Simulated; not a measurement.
# HgSe (model cell, started as layered BN type): phonons and vibrational spectra, part 2 of 2

How does HgSe (model cell, started as layered BN type) vibrate, and is this structure a minimum?

DFT PBE, scalar-relativistic, plane waves, PAW; PAW set soft_1.

So far. Step 4 (Tight relaxation): The forces vanish by symmetry and the pressure is 0.000 GPa, within the tolerances set. The cell now holds 30.40 Å³/atom. The relaxed cell has a = 4.584, c = 6.682 Å (conventional setting).

The structure was built from a prototype and need not be the compound's stable phase.

### 5. Linear response at the zone centre

The zone centre comes first: it holds the modes that light can see, as far as symmetry allows. No field response is asked, since the mesh shows no gap.

Contents of input.yaml:

```yaml
crystal:
  lattice:
    - [4.5841897123, 0.0, 0.0]
    - [-2.2920948562, 3.9700247466, 0.0]
    - [0.0, 0.0, 6.681726602]
  atoms:
    - { symbol: Hg, position: [0.3333333333, 0.6666666667, 0.25] }
    - { symbol: Hg, position: [0.6666666667, 0.3333333333, 0.75] }
    - { symbol: Se, position: [0.6666666667, 0.3333333333, 0.25] }
    - { symbol: Se, position: [0.3333333333, 0.6666666667, 0.75] }
kpoints:
  mp_grid: { grid: [12, 12, 6] }
hamiltonian:
  xc: pbe
  pseudopotentials: { kind: paw, paw: { folder: soft_1 } }
scf:
  occupations: { method: methfessel_paxton, width: 0.2 }
output:
  eigenvalues: true
phonons:
  method: dfpt
```

Run with:

```console
> dft run input.yaml --threads 4 --pin off --max-ram 10240MiB --backend cpu --events-out ev --progress --plain --runs-dir out
```

Numbers of over 12 decimals in the logs are rounded to 6 here.

The log of the run:

```text
zone centre: on kpoints.mp_grid the ground state, and the responses unless they are solved on pairs of k-points, stand on 172 of the mesh's 864 k-points, reduced under 4 symmetry operations, with k and −k counted as one. Each operation leaves every solved displacement unchanged or reverses it
[...]
Crystal: 4 atoms, lattice volume = 121.603 Å³
Basis set: ecut = 420 eV, 2393 PW (Γ), exchange–correlation on 64×64×96 points (8 copies of the dense FFT grid, shifted against one another)
Bands: 44, of which v1, the nominal top of the filled ones, is band 36 counted from 1 (35 counted from 0)
Symmetry: 24 space group operations
k-points: 172 of 864 (irreducible under 4 space group operations, time reversal used)
[...]
SCF iter   1: F=—  HF=-38570.013872 eV  |F-HF|=—  |Δ(HF+E_count)|=         —  Δρ=3.03e-2  dr2=8.57e-1  ethr=3.10e-3  ⟨swp⟩=6.9  Hψ=28057  notcnv=0
[...]
SCF iter   9: F=-38569.712011 eV  HF=-38569.712011 eV  |F-HF|=2.18e-11  |Δ(HF+E_count)|=   2.68e-9  S|Δr|=    0.00e0  Δρ=1.04e-7  dr2=5.98e-12  ethr=1.00e-12  ⟨swp⟩=10.7  Hψ=48613  notcnv=0
SCF 1 converged in 9 iterations: F = -38569.712011 eV  dr2 = 5.98e-12
[...]
DFPT response loops at Γ: preconditioner auto → none (partly filled bands, converged f_vac=0.189); β = 0.50; Broyden in place of MSR1
SCF converged after 9 iterations
[...]
Free energy (F): -38569.712011 eV
[...]
Internal energy: -38569.722117 eV  (E = F + TS)
E sigma→0 (E₀):  -38569.714537 eV
Entropy (-TS):   0.010106 eV (2.526 meV/atom)
Fermi energy:    7.222458 eV
[...]
--- Band table (eV; the first three rows and the last of 172) ---
  k-point 0: bands = [... 32 lower, 6.3482, 6.6476, 6.6476, 7.0619, 7.2352, 7.2352, 12.7072, 12.7072, ... 4 higher]
  k-point 1: bands = [... 32 lower, 6.4793, 6.6887, 6.6887, 7.1986, 7.1986, 7.5252, 12.7123, 12.7123, ... 4 higher]
  k-point 2: bands = [... 32 lower, 6.8001, 6.8001, 7.0461, 7.0958, 7.0958, 7.9626, 12.7695, 12.7695, ... 4 higher]
  k-point 171: bands = [... 32 lower, 4.9697, 4.9697, 7.0344, 7.0344, 10.6030, 10.6030, 11.2896, 11.2896, ... 4 higher]
--- Phonons (Γ-DFPT): 4 representative perturbations + reference, on 172 of 864 k-points (Σ response iterations 12) ---
  k mesh reduced under 4 symmetry operations, with k and −k counted as one. Each operation leaves every solved displacement unchanged or reverses it
  ASR residual: 5.612e-5 → 0.000e0 eV/Å²; symmetrization residual: 2.134e-5 eV/Å²
  ASR residual per site (eV/Å²): 5.61e-5 5.61e-5 3.67e-5 3.67e-5
  Γ frequencies (cm⁻¹): -86.29 -25.11 0.00 0.00 0.00 29.52 29.52 41.56 135.89 135.89 137.67 137.67
  non-analytic LO–TO correction: not included (Born effective charges unavailable; polar crystals: no LO–TO splitting at Γ)
```

The job ended after 94 s (4 threads of Arm Neoverse V2, shared host; peak memory 2.4 GiB).

Numbers from this step:

| Item | Value |
| --- | --- |
| sum-rule residual before enforcement | 5.61e-5 eV/Å² |
| point group | 6/mmm |
| highest optical mode at the zone centre (no LO-TO term) | 137.7 cm⁻¹ |
| lowest optical zone-centre mode | -86.29 cm⁻¹ |

Patterns of degenerate modes are one choice out of their space. The modes at Γ (shares of kinetic energy by element, %) (negative means imaginary):

```tsv
mode	frequency (cm⁻¹)	symmetry	Hg %	Se %
1	-86.3	A2u	28	72
2	-25.1	B1g	76	24
3	0.0	acoustic	72	28
4	0.0	acoustic	72	28
5	0.0	acoustic	72	28
6	29.5	E2g	75	25
7	29.5	E2g	75	25
8	41.6	B1g	24	76
9	135.9	E1u	28	72
10	135.9	E1u	28	72
11	137.7	E2g	25	75
12	137.7	E2g	25	75
```

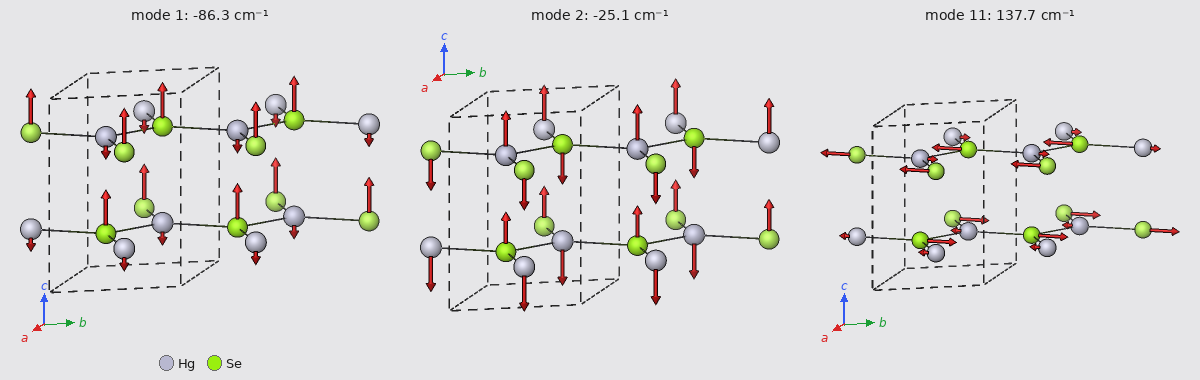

Displacement patterns of modes 1, 2 and 11 at Γ; arrows are exaggerated. 1×2×1 cells are drawn. Some periodic images of atoms are drawn too.

Before it was imposed, the acoustic sum rule was missed by 5.6e-5 eV/Å². Small misses are needed for a sound result but don't prove that mesh and cutoff are converged. The lowest optical mode is imaginary, 86.3i cm⁻¹, so the energy falls along it.

### 6. The dispersion

Stability and thermal properties need the whole zone. Linear response on a 3×3×2 q mesh gives force constants as far as a supercell of that size would.

input.yaml, as its differences from that of step 5:

```diff
@@ -21 +21,9 @@
   method: dfpt
+  qmesh: [3, 3, 2]
+  temperatures: { t_max: 1000, t_step: 50 }
+  qpath:
+    path:
+      - [[0.0, 0.0, 0.0], [0.5, 0.0, 0.0], [0.33333333, 0.33333333, 0.0], [0.0, 0.0, 0.0], [0.0, 0.0, 0.5], [0.5, 0.0, 0.5], [0.33333333, 0.33333333, 0.5], [0.0, 0.0, 0.5]]
+      - [[0.5, 0.0, 0.5], [0.5, 0.0, 0.0]]
+      - [[0.33333333, 0.33333333, 0.5], [0.33333333, 0.33333333, 0.0]]
+    npoints: 10
```

The log of the run:

```text
Warning: phonons: the dynamical matrix that this run interpolates holds no multipole term above the dipole-dipole one, and a site of this crystal is no centre of inversion, so its interpolated transverse optical and acoustic branches and sound speeds can stay off near Gamma, and the density of states and the thermodynamics with them. What a run solves at a wave vector of phonons.qpoints, Gamma apart, where the deck admits one, is free of this, and under fd what a larger phonons.supercell samples
[...]
Crystal: 4 atoms, lattice volume = 121.603 Å³
Basis set: ecut = 420 eV, 2393 PW (Γ), exchange–correlation on 64×64×96 points (8 copies of the dense FFT grid, shifted against one another)
Bands: 44, of which v1, the nominal top of the filled ones, is band 36 counted from 1 (35 counted from 0)
Symmetry: 24 space group operations
k-points: 76 of 864
[...]
SCF iter   1: F=—  HF=-38570.013914 eV  |F-HF|=—  |Δ(HF+E_count)|=         —  Δρ=3.03e-2  dr2=8.58e-1  ethr=3.10e-3  ⟨swp⟩=6.9  Hψ=12380  notcnv=0
[...]
SCF iter   9: F=-38569.712011 eV  HF=-38569.712011 eV  |F-HF|=3.64e-11  |Δ(HF+E_count)|=   2.84e-9  S|Δr|=    0.00e0  Δρ=1.06e-7  dr2=6.20e-12  ethr=1.00e-12  ⟨swp⟩=10.6  Hψ=21457  notcnv=0
SCF 1 converged in 9 iterations: F = -38569.712011 eV  dr2 = 6.20e-12
[...]
SCF iter   4: F=-38569.712011 eV  HF=-38569.712011 eV  |F-HF|=0.00e0  |Δ(HF+E_count)|=  7.28e-12  S|Δr|=    0.00e0  Δρ=7.55e-8  dr2=4.51e-12  ethr=1.00e-12  ⟨swp⟩=4.7  Hψ=8641  notcnv=0
SCF 2 converged in 4 iterations: F = -38569.712011 eV  dr2 = 4.51e-12
phonons: the bands overlap, so this run is a metal and interpolates without the dipole-dipole term. If the crystal is really an insulator or semiconductor, its LO-TO splitting is missing
NSCF: frozen V_eff on 76 k-points
[...]
DFPT response loops at q = (0, 0, 0) (fractional): preconditioner auto → none (partly filled bands, converged f_vac=0.189); β = 0.50; Broyden in place of MSR1
[...]
SCF converged after 9 iterations
[...]
Free energy (F): -38569.712011 eV
[...]
Internal energy: -38569.722117 eV  (E = F + TS)
E sigma→0 (E₀):  -38569.714537 eV
Entropy (-TS):   0.010106 eV (2.526 meV/atom)
Fermi energy:    7.222458 eV
[...]
--- Band table (eV; the first three rows and the last of 76) ---
  k-point 0: bands = [... 32 lower, 6.3482, 6.6476, 6.6476, 7.0619, 7.2352, 7.2352, 12.7072, 12.7072, ... 4 higher]
  k-point 1: bands = [... 32 lower, 6.4793, 6.6887, 6.6887, 7.1986, 7.1986, 7.5252, 12.7123, 12.7123, ... 4 higher]
  k-point 2: bands = [... 32 lower, 6.8001, 6.8001, 7.0461, 7.0958, 7.0958, 7.9626, 12.7695, 12.7695, ... 4 higher]
  k-point 75: bands = [... 32 lower, 4.5659, 4.5659, 7.1605, 7.1605, 11.0698, 11.0698, 11.1962, 11.1962, ... 4 higher]
--- Phonons (Γ-DFPT): 4 representative perturbations + reference (Σ response iterations 12) ---
  ASR residual: 5.632e-5 → 0.000e0 eV/Å²; symmetrization residual: 2.139e-5 eV/Å²
  ASR residual per site (eV/Å²): 5.63e-5 5.63e-5 5.06e-5 5.06e-5
[...]
--- Phonons (arbitrary-q DFPT): 6 irreducible q on the 3×3×2 mesh ---
  q = [0.0000, 0.0000, 0.0000] (star 1, of the zone-centre solve; hermiticity 1.06e-5, symmetrization 4.30e-10): -86.29 -25.10 -0.00 -0.00 0.00 29.52 29.52 41.56 135.89 135.89 137.67 137.67
  q = [0.0000, 0.0000, -0.5000] (star 1, 4 solved perturbations in 496 linear systems a pass and spin channel, the states on 172 of 864 k-point pairs; hermiticity 1.42e-5, symmetrization 4.53e-9): -2.84 -2.84 21.66 21.66 21.66 21.66 37.88 37.88 136.69 136.69 136.69 136.69
  q = [0.0000, 0.3333, 0.0000] (star 6, 6 solved perturbations on 312 of 864 k-point pairs; hermiticity 4.16e-6, symmetrization 3.26e-10): -73.78 -19.67 11.97 25.22 29.61 30.13 76.22 79.97 161.22 167.68 170.23 172.64
[...]
sum rule: each row above includes the acoustic sum rule's correction from the zone centre's row sums; it moved no ω² by more than (0.42 cm⁻¹)²
  mesh force constants: q→R imaginary residual 0.00e0; ASR residual 5.632e-5 → 0.000e0 eV/Å²; symmetrization residual 1.155e-14 eV/Å²
  interpolated dispersion: 93 rows × 12 modes
  density of states and harmonic sums: on the 18×18×10 q-mesh, interpolated from the force constants of a 3×3×2 supercell (no non-analytic term)
  largest difference from the sums on the solved wave vectors: F 1.08e-1 eV, S 1.34e-4 and C_V 2.64e-5 eV/K
  zero-point energy: 0.056388 eV/cell   skipped modes (ω ≤ 0): 418, of them read as no rigid motion or as one in doubt: 415 (1.862e0 modes/cell left out, lowest -86.29 cm⁻¹)   left out of the sums: 1.55e-1 of the cell's modes: C_V's classical limit lies that fraction below 3 k_B per atom; for a crystal, a wire or a layer, F and S can be off by more, and a phonons.interpolated_qmesh denser along its periods is the remedy for the sampling
```

Elapsed: 12 min, on 4 threads; peak memory 3.4 GiB; 48 min of CPU time.

This step gave:

* sum-rule residual before enforcement: 5.63e-5 eV/Å²
* lowest frequency on the path: -86.29 cm⁻¹
* highest frequency on the path or at a solved wavevector: 194.3 cm⁻¹
* lowest mode on the q mesh (acoustic modes at Γ apart): -86.29 cm⁻¹

Frequencies (cm⁻¹) solved at each irreducible wavevector; negative means imaginary. Frequencies by wavevector, by row:

```tsv
q in reciprocal lattice units	star	mode 1	mode 2	mode 3	mode 4	mode 10	mode 11	mode 12
0 0 0	1	-86.3	-25.1	0	0	135.9	137.7	137.7
0 0 -0.5	1	-2.8	-2.8	21.7	21.7	136.7	136.7	136.7
0 0.3333 0	6	-73.8	-19.7	12	25.2	167.7	170.2	172.6
0 0.3333 -0.5	6	-40.8	-40.8	17.2	17.2	166.1	169.9	169.9
0.3333 0.3333 0	2	-51.6	-51.6	9.8	28.6	161	182.7	194.3
0.3333 0.3333 -0.5	2	-51.9	-51.9	17.9	17.9	160.5	189.3	189.3
```

Interpolated from a 3×3×2 q mesh. Phonon branches along the path, in cm⁻¹:

```tsv
point	branch 1	branch 2	branch 3	branch 4	branch 9	branch 10	branch 11	branch 12
Γ	-86	-25	0	0	136	136	138	138
M	-65	-37	11	30	167	173	178	179
K	-52	-52	10	29	161	161	183	194
Γ	-86	-25	0	0	136	136	138	138
A	-3	-3	22	22	137	137	137	137
L	-48	-48	14	14	173	173	175	175
H	-52	-52	18	18	160	160	189	189
A	-3	-3	22	22	137	137	137	137
jump to L	-48	-48	14	14	173	173	175	175
M	-65	-37	11	30	167	173	178	179
jump to H	-52	-52	18	18	160	160	189	189
K	-52	-52	10	29	161	161	183	194
```

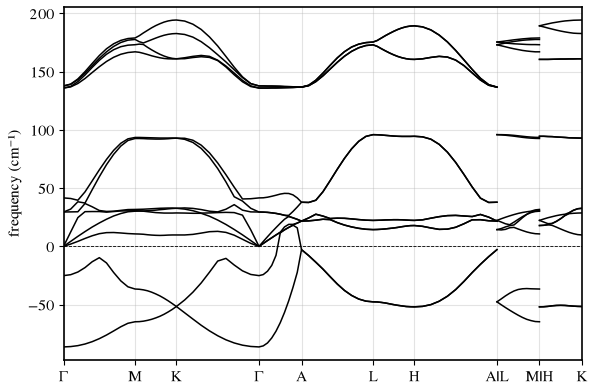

Phonon branches along the path.

Tetrahedra on a 18×18×10 mesh, mean over bins of 5 cm-1. Interpolated from a 3×3×2 q mesh. Table of phonon density of states by wavenumber; read off at these points:

```tsv
wavenumber (cm⁻¹)	phonon density of states (1/cm⁻¹/cell)
-88	3.0e-4
-72	0.0178
-62	0.0373
-52	0.0362
-38	0.0355
-22	0.0145
-8	0.0115
12	0.120
28	0.252
42	0.0175
62	0.0182
78	0.0302
92	0.129
112	0
128	0
142	0.0315
158	0.0634
162	0.204
178	0.0815
192	0.0139
```

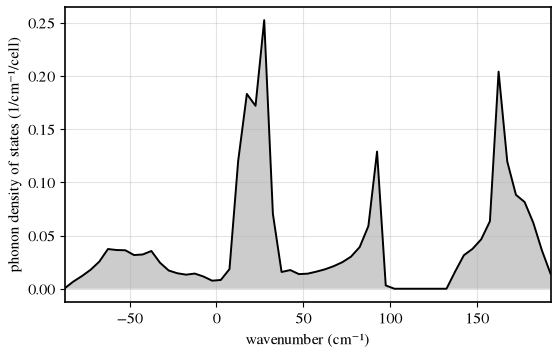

Phonon density of states against wavenumber.

The partial phonon density of states has structure finer than the step of the table below, so its rows give means over 20 cm⁻¹, whole bins alone (the curve runs from -96.3 to 210 cm⁻¹). Peaks (cm⁻¹: height): Hg 17.4: 0.153, 29.0: 0.154, 92.6: 0.108, 163.9: 0.0200; Se -55.8: 0.0346, 29.0: 0.0687, 163.9: 0.170.

Phonopy on the run's constants, 15x15x9 mesh, Gaussian sigma 2.2 cm-1. Interpolated from a 3×3×2 q mesh. Partial phonon density of states against wavenumber; means over each step; values in 1/cm⁻¹/cell:

```tsv
wavenumber (cm⁻¹)	Hg	Se
-80	0.00282	0.00673
-60	0.00796	0.0258
-40	0.00684	0.0237
-20	0.00830	0.00697
0	0.0112	0.00236
20	0.131	0.0378
40	0.0233	0.0165
60	0.0144	0.00291
80	0.0370	0.00324
100	0.0303	7.9e-4
120	1.0e-6	3.5e-6
140	0.00519	0.0166
160	0.0137	0.0930
180	0.00736	0.0598
200	5.2e-4	0.00389
```

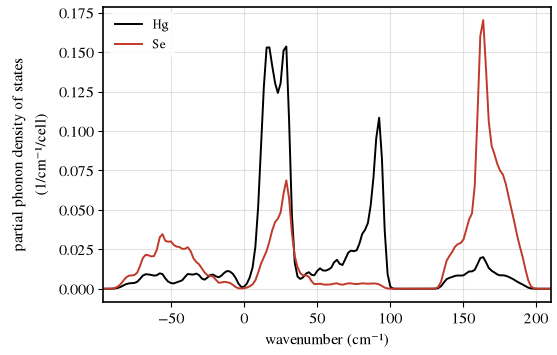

Partial phonon density of states, plotted against wavenumber.

Symmetry leaves 6 wavevectors to solve. The lowest mode among them, the acoustic zeros apart, lies at Γ and is imaginary, 86.3i cm⁻¹, so the energy falls along it.

### 7. Isotope substitution

An isotope changes the mass and not the force constants, so no new electronic calculation is needed; the shifts show which modes move this element.

The same force constants with the mass of Se changed from 78.971 to 81.917 u (phonopy, no LO-TO term). Both lists are sorted by frequency; levels can cross, so a row need not hold one and the same mode. Modes under 3 cm⁻¹ are left out. Isotope shifts, by row, the first 40 of 43 rows:

```tsv
q	rank	natural mass (cm⁻¹)	changed mass (cm⁻¹)
0 0 0	1	-86.29	-85.17
0 0 0	2	-25.1	-24.99
0 0 0	6	29.52	29.39
0 0 0	7	29.52	29.39
0 0 0	8	41.56	40.99
0 0 0	9	135.9	134.1
0 0 0	10	135.9	134.1
0 0 0	11	137.7	135.8
0 0 0	12	137.7	135.8
0 0 -0.5	3	21.66	21.56
0 0 -0.5	4	21.66	21.56
0 0 -0.5	5	21.66	21.56
0 0 -0.5	6	21.66	21.56
0 0 -0.5	7	37.88	37.31
0 0 -0.5	8	37.88	37.31
0 0 -0.5	9	136.7	134.9
0 0 -0.5	10	136.7	134.9
0 0 -0.5	11	136.7	134.9
0 0 -0.5	12	136.7	134.9
0 0.3333 0	1	-73.78	-72.86
0 0.3333 0	2	-19.67	-19.6
0 0.3333 0	3	11.97	11.93
0 0.3333 0	4	25.22	25.07
0 0.3333 0	5	29.61	29.17
0 0.3333 0	6	30.13	30.04
0 0.3333 0	7	76.22	76.05
0 0.3333 0	8	79.97	79.85
0 0.3333 0	9	161.2	158.8
0 0.3333 0	10	167.7	165
0 0.3333 0	11	170.2	167.6
0 0.3333 0	12	172.6	169.8
0 0.3333 -0.5	1	-40.8	-40.13
0 0.3333 -0.5	2	-40.8	-40.13
0 0.3333 -0.5	3	17.23	17.2
0 0.3333 -0.5	4	17.23	17.2
0 0.3333 -0.5	5	23.82	23.74
0 0.3333 -0.5	6	23.82	23.74
0 0.3333 -0.5	7	81.1	80.96
0 0.3333 -0.5	8	81.1	80.96
0 0.3333 -0.5	9	166.1	163.7
```

A mode of this element alone would shift by -1.81 %. The highest zone-centre frequency without the field goes from 137.7 to 135.8 cm⁻¹ (-1.4 %).

### 8. Results

| Property | Result |
| --- | --- |
| space group after relaxation (within 0.01 Å) | P6_3/mmc |
| volume per atom | 30.4 Å³ |
| electronic character | no gap on this mesh |
| highest optical mode at the zone centre (no LO-TO term) | 138 cm⁻¹ |
| lowest optical zone-centre mode | -86.3 cm⁻¹ |
| lowest mode on the q mesh (acoustic modes at Γ apart) | -86.3 cm⁻¹ |
| highest frequency on the path or at a solved wavevector | 194 cm⁻¹ |
| imaginary modes on the 3×3×2 q mesh | yes |

In words: Modes are clearly imaginary (beyond 10i cm⁻¹) at 5 of the 6 irreducible wavevectors, most at Γ (86.3i cm⁻¹), so this structure is not a minimum of the energy. The optical modes at Γ span -86 to 138 cm⁻¹ (negative means imaginary). The highest mode in this list at Γ, 137.7 cm⁻¹, is mostly motion of Se (75 % of the kinetic energy). With no gap, or one that is small against the smearing, the frequencies hang on the k mesh and the smearing, most of all near Kohn anomalies. A semilocal functional can close a gap that the real compound would have, so the metallic treatment may be an artefact of the level. Spin-orbit coupling is left out, which can matter for the heavy elements here. The starting cell was built on a prototype and not taken from a measurement, so the phase need not exist. These are harmonic frequencies at zero temperature: anharmonic shifts, linewidths and thermal expansion are left out.

[Logs are printed without paths, hosts, clocks, repeated set-up lines and the standing remarks that a program may print on its own settings, such as how far it seeks lower states.]

[Hosts, paths, dates, database ids (printed as entryN), source tags and the programs' standing remarks are cut or masked in the printed files.]
